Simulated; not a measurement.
# Run report: LiVSbO5, single-point calculation

- system: LiVSbO5 (P2₁, 16 atoms in the cell)
- method: DFT with a composed functional (r2SCAN exchange, PBEsol correlation), PAW plane waves, no spin polarisation

The structure is a generated one, with these elements put on the sites of a known structure type; it need not be a known phase. Figures and captions count atoms from 1; the log counts them from 0 in places.

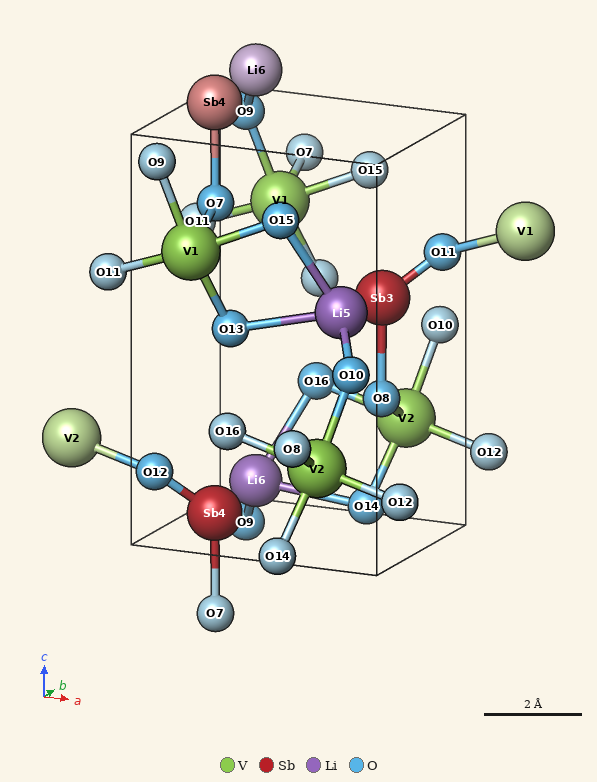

*The input geometry (ball-and-stick view of the reduced cell, seen slightly off an axis; neighbours outside the cell are drawn fainter; atoms are numbered from 1 in the order of the input).*

Near neighbours in the crystal (not all of them lie inside the picture): V has 5 O at 2.02 to 2.16 Å; Sb has 2 O at 1.57 to 2.11 Å; Li has 3 O at 1.85 to 2.42 Å; O has 1 Sb at 1.57 to 2.11 Å and 1 V at 2.02 to 2.16 Å; O has 1 Li at 1.85 to 2.42 Å and 1 V at 2.04 to 2.06 Å.

**Input file**
```yaml
crystal:
  lattice:
    - [6.634589, 0.0, 0.0]
    - [0.0, 8.600396, 0.0]
    - [-3.08573, 0.0, 6.546535]
  atoms:
    - { symbol: V, position: [0.7464, 0.2617, 0.0285] }
    - { symbol: V, position: [0.2536, 0.7617, 0.9715] }
    - { symbol: Sb, position: [0.2495, 0.4344, 0.2487] }
    - { symbol: Sb, position: [0.7505, 0.9344, 0.7513] }
    - { symbol: Li, position: [0.2473, 0.4129, 0.7167] }
    - { symbol: Li, position: [0.7527, 0.9129, 0.2833] }
    - { symbol: O, position: [0.7486, 0.1793, 0.7472] }
    - { symbol: O, position: [0.2514, 0.6793, 0.2528] }
    - { symbol: O, position: [0.8479, 0.0392, 0.1301] }
    - { symbol: O, position: [0.1521, 0.5392, 0.8699] }
    - { symbol: O, position: [0.0612, 0.3282, 0.0919] }
    - { symbol: O, position: [0.9388, 0.8282, 0.9081] }
    - { symbol: O, position: [0.6439, 0.463, 0.8664] }
    - { symbol: O, position: [0.3561, 0.963, 0.1336] }
    - { symbol: O, position: [0.4282, 0.1793, 0.8994] }
    - { symbol: O, position: [0.5718, 0.6793, 0.1006] }
  symmetry: { tolerance: 0.0003 }
kpoints:
  mp_grid: { grid: [5, 4, 5], shift: [0, 0, 0] }
magnetization:
  spin_polarized: false
scf:
  occupations: { method: fermi_dirac }
  lower_state_search: "off"
  max_iter: 200
hamiltonian:
  pseudopotentials: { kind: paw }
  xc: { exchange: r2scan, correlation: pbesol }
basis:
  ecutwfc: 500
  fft_grid_basis: typed
output:
  forces: true
  stress: true
  eigenvalues: true
  populations: true
  elf: true
  write_potential: true
  volumetric_format: npy
  dos:
    e_range: [-12, 8]
    de: 0.05
    projected: { site_lists: { Li: [Li], O: [O], Sb: [Sb], V: [V] } }
  write_density: true
checkpoint:
  read: saved_state
```

Hardware: 1 thread of an x86-64 CPU, shared host.

Launched with:
```bash
dft run input.yaml --threads 1 --pin off --max-ram 2560MiB --backend cpu --events-out ev --progress --plain --runs-dir out
```

**What the program printed**
```
Engine: dft, x86_64-unknown-linux-gnu
Pseudopotentials: kind: paw
Pseudopotential: V, paw, valence charge 13, recommended cutoff 500 eV (meta_gga), V.paw
Pseudopotential: Sb, paw, valence charge 15, recommended cutoff 500 eV (meta_gga), Sb.paw
Pseudopotential: Li, paw, valence charge 3, recommended cutoff 500 eV (meta_gga), Li.paw
Pseudopotential: O, paw, valence charge 6, recommended cutoff 500 eV (meta_gga), O.paw
Functional definition: unnamed
  exchange = r2scan_x
  correlation = pbe_c(beta = 0.046)
Crystal: 16 atoms, lattice volume = 373.546 Å³
Basis set: ecut = 500 eV, 9485 PW (Γ), exchange–correlation on 200×256×216 points (64 copies of the dense FFT grid, shifted against one another)
Bands: 77, of which v1, the nominal top of the filled ones, is band 61 counted from 1 (60 counted from 0)
Symmetry: 2 space group operations
Space group: P21 (ITA 4), of the structure as read, at distance tolerance 2.2e-3 Å
k-points: 39 of 100 (time reversal used)
Non-local potential: V, projectors of the file, l = 0: 3, l = 1: 2, l = 2: 3, l = 3: 1
Non-local potential: Sb, projectors of the file, l = 0: 2, l = 1: 2, l = 2: 2, l = 3: 2
Non-local potential: Li, projectors of the file, l = 0: 3, l = 1: 2, l = 2: 1
Non-local potential: O, projectors of the file, l = 0: 2, l = 1: 2, l = 2: 1
PAW form: soft (Blöchl's): semilocal exchange-correlation on the pseudo side does not see the compensation charge
PAW frozen core: V, regenerated for the run's functional (the file was generated under x = pbe(κ = 0.804, μ = 0.2195149727645171), c = pbe(β = 0.06672455060314922))
PAW frozen core: Sb, regenerated for the run's functional (the file was generated under x = pbe(κ = 0.804, μ = 0.2195149727645171), c = pbe(β = 0.06672455060314922))
PAW frozen core: O, regenerated for the run's functional (the file was generated under x = pbe(κ = 0.804, μ = 0.2195149727645171), c = pbe(β = 0.06672455060314922))
PAW one-centre angular grid: V, 590 points (default); XC on 160 Gauss nodes
PAW one-centre angular grid: Sb, 590 points (default); XC on 160 Gauss nodes
PAW one-centre angular grid: Li, 302 points (default); XC on 327 of its mesh's 2665 points in the sphere
PAW one-centre angular grid: O, 302 points (default); XC on 160 Gauss nodes
Initial density: read from a saved state, or passed on in memory by an earlier SCF of this step, an earlier step, the calling program or the single point that the run made first
Initial wavefunctions: pseudopotential atomic-orbital guess
Functional: x = r2scan, c = pbesol(β = 0.046); τ floored in thin density (d = 2e-4 eV/Å³)
iter 1 solved again at ethr=1.68e-6 eV; its pass at ethr=3.10e-3 eV (dr2=2.05e-3 eV) is discarded
SCF iter   1: F=-24946.838398 eV  HF=-24946.768787 eV  |F-HF|=6.96e-2  |Δ(HF+E_count)|=         —  Δρ=1.67e-3  dr2=1.89e-3  dr2_τ=3.26e-3  ethr=1.68e-6  ⟨swp⟩=2.6  Hψ=20262  notcnv=0
preconditioner: auto → LDOS  [metal: Δε(μ)=0.015 eV  Ē_g=8.752 eV  σ=0.100 eV  W_gap=0.04  n_scr=72 (ndim 8)  ℏωp=17.4 eV  f_vac=0.341  D(μ)=10.99/eV (n_scr^D=80)  β→1.0]
SCF iter   2: F=-24946.844499 eV  HF=-24946.845122 eV  |F-HF|=6.24e-4  |Δ(HF+E_count)|=   7.63e-2  Δρ=4.93e-4  dr2=1.13e-3  dr2_τ=9.86e-5  ethr=1.55e-6  ⟨swp⟩=2.1  Hψ=6167  notcnv=0
SCF iter   3: F=-24946.844160 eV  HF=-24946.845458 eV  |F-HF|=1.30e-3  |Δ(HF+E_count)|=   3.36e-4  Δρ=5.23e-4  dr2=1.47e-3  dr2_τ=6.57e-5  ethr=9.26e-7  ⟨swp⟩=2.8  Hψ=5396  notcnv=0
SCF iter   4: F=-24946.845409 eV  HF=-24946.845426 eV  |F-HF|=1.71e-5  |Δ(HF+E_count)|=   3.21e-5  Δρ=9.30e-5  dr2=4.09e-5  dr2_τ=1.97e-6  ethr=9.26e-7  ⟨swp⟩=1.0  Hψ=3159  notcnv=0
SCF iter   5: F=-24946.845629 eV  HF=-24946.845641 eV  |F-HF|=1.18e-5  |Δ(HF+E_count)|=   2.15e-4  Δρ=5.48e-5  dr2=1.54e-5  dr2_τ=5.21e-7  ethr=3.35e-8  ⟨swp⟩=2.0  Hψ=4904  notcnv=0
SCF iter   6: F=-24946.845638 eV  HF=-24946.845642 eV  |F-HF|=3.98e-6  |Δ(HF+E_count)|=   6.50e-7  Δρ=3.22e-5  dr2=4.60e-6  dr2_τ=1.43e-7  ethr=1.26e-8  ⟨swp⟩=2.2  Hψ=5050  notcnv=0
SCF iter   7: F=-24946.845640 eV  HF=-24946.845641 eV  |F-HF|=1.01e-6  |Δ(HF+E_count)|=   3.86e-7  Δρ=1.73e-5  dr2=1.35e-6  dr2_τ=3.74e-8  ethr=3.77e-9  ⟨swp⟩=2.3  Hψ=3967  notcnv=0
SCF iter   8: F=-24946.845641 eV  HF=-24946.845641 eV  |F-HF|=1.73e-7  |Δ(HF+E_count)|=   5.83e-8  Δρ=8.13e-6  dr2=2.58e-7  dr2_τ=8.67e-9  ethr=1.11e-9  ⟨swp⟩=1.0  Hψ=3003  notcnv=0
SCF iter   9: F=-24946.845641 eV  HF=-24946.845641 eV  |F-HF|=4.44e-8  |Δ(HF+E_count)|=   2.17e-8  Δρ=4.03e-6  dr2=6.26e-8  dr2_τ=2.39e-9  ethr=8.20e-11  ⟨swp⟩=10.2  Hψ=18829  notcnv=0
SCF 1 converged in 9 iterations: F = -24946.845641 eV  dr2 = 6.26e-8
  greatest PAW one-centre occupation: 0.999 electrons in one spin orbital (limit 2), on the V atom at site 1 (counted from 0), in its partial waves of l = 0
WARN: The input density's exchange-correlation potential varies sharply where the density is thin. Do not read a vacuum level from v_tot or v_xc, or from such a field of the output density. On a cell that repeats whose density bears no net charge and no dipole along the vacuum's axis use v_es (v_loc + v_h of the components); under efield.dipole_correction with no amplitude use v_es + v_field, which holds any external_charges[].barrier, or the levels of the report's work_function block, which leave it out; under a non-zero efield.amplitude the vacuum is tilted and has no level; on a cell that repeats and bears such a dipole with no correction it is tilted too, and efield.dipole_correction with no amplitude gives each side of its ramp a level where efield: is served; in a cell that repeats whose density bears a net charge (total_charge, or a fill off its count) it is curved and has none; of a slab under crystal.periodic whose density bears no net charge use v_es, which has a level on each side, short of where the two are joined; of another it falls or rises all the way out and has none; of a slab beside external_charges read slab_vacuum_level instead, which it has where they leave it neutral. The grid or the basis barely resolves most such structure, and the values can differ between equally converged runs; as a rule a tighter scf.convergence.dr2_threshold does not remove it. Where the density itself ripples (under the LDA too) a higher basis.ecutwfc lessens it. The files hold the spikes' plane waves up to the density's cutoff. Files: v_tot and the like, and their columns of v_z.tsv (output.write_potential); v_xc and the like, and their columns of v_comp_z.tsv (output.write_potential_components); where files of the output density stand in their place, no point of their own thin density is over the threshold below, and this is of outcome.potential() and, of a run that writes arrays (npy), the arrays of these names. Measured: with its Gaussian average of σ = 0.25 Å subtracted twice, the exchange-correlation potential is over 0.1 eV at 76 of the grid points where the equally averaged density (valence and model cores) is under 1e-3 e/Å³, and 2.97 eV at the most among them, at an averaged density of 9.9e-4 e/Å³. See output.write_potential in the manual, Limitations
SCF converged after 9 iterations
Free energy (F): -24946.845641 eV
Harris-Foulkes:  -24946.845641 eV  (|F-HF|=4.44e-8)
Internal energy: -24946.502637 eV  (E = F + TS)
E sigma→0 (E₀):  -24946.674139 eV
Entropy (-TS):   -0.343005 eV (-21.438 meV/atom)
Fermi energy:    0.380441 eV
--- Per-component energies (eV) ---
  E_band       = -2021.963847
  E_kinetic    = 2835.172802
  E_local      = -16187.213868  (includes V_loc(G=0)·N_el)
  E_nonlocal   = 1043.868991
  E_hartree    = 6835.255738
  E_xc         = -1243.304448
  E_vxc        = -1711.721516  (∫ρ·V_xc dr)
  E_paw        = -13115.184956  (= ΣΔE_a)
  E_vpaw       = -1829.231662  (= ΣTr[D̂ρ^β])
  E_aug_tail   = 0.009908  (compensation charges beyond the density's cutoff)
  E_vtau       = 156.638990  (kinetic-family band-sum trace: ∫τ·v_τ [+ j·A + Jᵃ·Aᵃ] dr)
  E_ewald      = -5115.229779
  E_core_change = 0.122977  (= ΣΔE_core)
  E_smearing   = -0.343005  (= −TS)
  E_closure    = -0.000000  (closes the sum)
  Σ components = -24946.845641   (vs F -24946.845641, Δ=0.00e0)
--- Forces (eV/Å), atoms counted from 1 ---
  atom   1  V     -1.04735431    -3.44842925    -8.12584905
  atom   2  V      1.04735431    -3.44842925     8.12584905
  atom   3  Sb    10.85753144    13.49319797    11.26781903
  atom   4  Sb   -10.85753144    13.49319797   -11.26781903
  atom   5  Li     0.44714350    -0.21728732     1.27742624
  atom   6  Li    -0.44714350    -0.21728732    -1.27742624
  atom   7  O     -0.46986037    -1.37731337     2.23526475
  atom   8  O      0.46986037    -1.37731337    -2.23526475
  atom   9  O     -1.17135642     3.93282270    -1.09276559
  atom  10  O      1.17135642     3.93282270     1.09276559
  atom  11  O    -11.37822451   -10.87918677   -11.61502145
  atom  12  O     11.37822451   -10.87918677    11.61502145
  atom  13  O     -0.54910919    -3.86766294     2.84629837
  atom  14  O      0.54910919    -3.86766294    -2.84629837
  atom  15  O      3.44613348     2.36406302     2.32887654
  atom  16  O     -3.44613348     2.36406302    -2.32887654
  max |Σ_I F_I| component: 4.08e-4 eV/Å
--- Stress (GPa, compression-positive) ---
       -2.660236       0.000000       6.673952
        0.000000     -12.756504       0.000000
        6.673983       0.000000      -0.711489
  P = ⅓ Tr σ = -5.3761 GPa (-53.761 kbar)
--- Band table (eV; the first three rows and the last of 39) ---
  k-point 0: bands = ["-68.4029", "-68.4029", "-45.8368", "-45.8368", "-40.7746", "-40.7746", "-40.6628", "-40.6628", "-40.4524", "-40.4523", "-30.5441", "-30.5440", "-29.4992", "-29.4992", "-29.4705", "-29.4704", "-29.4551", "-29.4551", "-29.2888", "-29.2887", "-20.4301", "-20.3985", "-17.4688", "-17.4451", "-16.9490", "-16.8345", "-16.7039", "-16.6575", "-16.5774", "-16.4685", "-7.8666", "-7.7194", "-4.8664", "-4.8284", "-4.3086", "-4.1817", "-3.9988", "-3.5086", "-2.4752", "-2.4064", "-2.3395", "-2.2723", "-1.9644", "-1.7959", "-1.7744", "-1.6929", "-1.5568", "-1.4405", "-1.1661", "-0.8961", "-0.7778", "-0.7217", "-0.7100", "-0.5824", "-0.4557", "-0.2134", "-0.1754", "0.0157", "0.0275", "0.0931", "0.2566", "0.4392", "1.4126", "1.4915", "1.7021", "1.7962", "1.9586", "2.0411", "2.1209", "2.2226", "2.5920", "2.7549", "4.0546", "4.2089", "5.0811", "5.2496", "5.8370"]
  k-point 1: bands = ["-68.4029", "-68.4029", "-45.8368", "-45.8368", "-40.7746", "-40.7746", "-40.6628", "-40.6628", "-40.4524", "-40.4523", "-30.5441", "-30.5440", "-29.4992", "-29.4992", "-29.4705", "-29.4704", "-29.4551", "-29.4551", "-29.2888", "-29.2887", "-20.4300", "-20.3985", "-17.4695", "-17.4440", "-16.9498", "-16.8348", "-16.7037", "-16.6576", "-16.5772", "-16.4685", "-7.8700", "-7.7140", "-4.8689", "-4.8282", "-4.3095", "-4.1735", "-3.9971", "-3.5191", "-2.4661", "-2.4051", "-2.3355", "-2.2684", "-1.9621", "-1.8076", "-1.7827", "-1.6755", "-1.5780", "-1.4381", "-1.2077", "-0.8856", "-0.7769", "-0.7299", "-0.7207", "-0.6368", "-0.3994", "-0.2159", "-0.1364", "0.0295", "0.0641", "0.0931", "0.2561", "0.4408", "1.4159", "1.4879", "1.7168", "1.7952", "1.9567", "2.0228", "2.1486", "2.2250", "2.5515", "2.7285", "4.0771", "4.2084", "5.1364", "5.3314", "5.7880"]
  k-point 2: bands = ["-68.4029", "-68.4029", "-45.8368", "-45.8368", "-40.7746", "-40.7746", "-40.6628", "-40.6628", "-40.4524", "-40.4523", "-30.5441", "-30.5440", "-29.4992", "-29.4992", "-29.4705", "-29.4704", "-29.4551", "-29.4551", "-29.2888", "-29.2887", "-20.4298", "-20.3985", "-17.4705", "-17.4422", "-16.9510", "-16.8351", "-16.7036", "-16.6578", "-16.5768", "-16.4686", "-7.8752", "-7.7056", "-4.8731", "-4.8275", "-4.3107", "-4.1560", "-4.0002", "-3.5356", "-2.4435", "-2.4140", "-2.3204", "-2.2672", "-1.9516", "-1.8438", "-1.7871", "-1.6471", "-1.6009", "-1.4413", "-1.2541", "-0.9042", "-0.7599", "-0.7449", "-0.7364", "-0.6979", "-0.3205", "-0.2160", "-0.1140", "0.0566", "0.0827", "0.1531", "0.2565", "0.4384", "1.4211", "1.4790", "1.7556", "1.7853", "1.9402", "1.9830", "2.2022", "2.2297", "2.5107", "2.6823", "4.1182", "4.2078", "5.2047", "5.5091", "5.7292"]
  k-point 38: bands = ["-68.4029", "-68.4029", "-45.8368", "-45.8368", "-40.7746", "-40.7746", "-40.6628", "-40.6628", "-40.4523", "-40.4523", "-30.5441", "-30.5441", "-29.4992", "-29.4992", "-29.4704", "-29.4704", "-29.4551", "-29.4551", "-29.2887", "-29.2887", "-20.4130", "-20.4130", "-17.4555", "-17.4555", "-16.9030", "-16.9030", "-16.6862", "-16.6862", "-16.5111", "-16.5111", "-7.7974", "-7.7974", "-4.8324", "-4.8324", "-4.2417", "-4.2417", "-3.7455", "-3.7455", "-2.4355", "-2.4355", "-2.2642", "-2.2642", "-1.8757", "-1.8757", "-1.7170", "-1.7170", "-1.5803", "-1.5803", "-1.0928", "-1.0928", "-0.7103", "-0.7103", "-0.6114", "-0.6114", "-0.3502", "-0.3502", "-0.1084", "-0.1084", "0.0347", "0.0347", "0.3396", "0.3396", "1.4942", "1.4942", "1.6822", "1.6822", "1.8900", "1.8900", "2.1648", "2.1648", "2.8250", "2.8250", "4.1286", "4.1286", "5.3886", "5.3886", "6.2005"]
--- Löwdin populations: 16 sites ---
  site symbol       q [e]
     0      V     11.5230
     1      V     11.5230
     2     Sb     13.4118
     3     Sb     13.4118
     4     Li      2.2278
     5     Li      2.2278
     6      O      6.6897
     7      O      6.6897
     8      O      6.8376
     9      O      6.8376
    10      O      6.8068
    11      O      6.8068
    12      O      6.5779
    13      O      6.5779
    14      O      6.5901
    15      O      6.5901
  spilling = 0.005498 (of n_electrons = 122.000000)
```

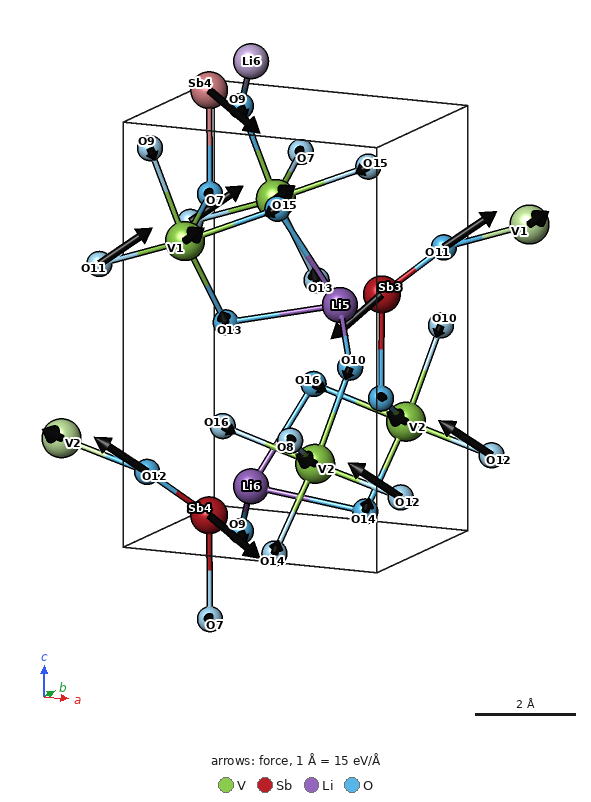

*Forces on the atoms as black arrows (ball-and-stick view of the reduced cell, seen slightly off an axis; neighbours outside the cell are drawn fainter; atoms are numbered from 1 in the order of the input); the smallest are left out.*

The largest act on Sb3, Sb4 (20.66 eV/Å); O11, O12 (19.56 eV/Å); V1, V2 (8.89 eV/Å). The geometry is not a stationary point of this energy.

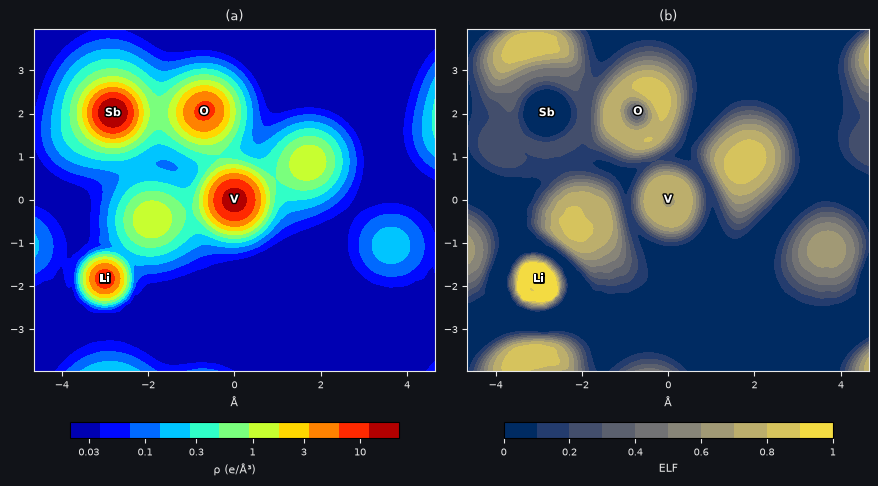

*(a) valence pseudo-density; (b) electron localisation function on the (100) plane of the conventional cell.*

The plane passes through V, Sb, Li and O nuclei. V–O (2.16 Å): the density is about 0.48 e/Å³ at the midpoint; the ELF is about 0.30 at the midpoint (no shared pair; the contact is polar). The density dies away to nearly zero in the voids. The strong features right at V and Li lie inside the PAW spheres (semicore, d or f shells) and say nothing about bonding. The fields are those of the smooth PAW valence density.

**Results in brief**

- outcome: converged
- space group (tolerance 0.01 Å): P2₁ (4)
- electrons treated: 122
- free energy: −24946.8456 eV
- Fermi energy: 0.380 eV
- pressure: −5.38 GPa
- largest force (length of the vector): 20.662 eV/Å
- wall time: 2.5 min
- peak memory: 1.8 GiB

The program warns: the exchange-correlation potential is rough where the density is thin. The run has no spin polarisation, so a magnetic state may lie lower.
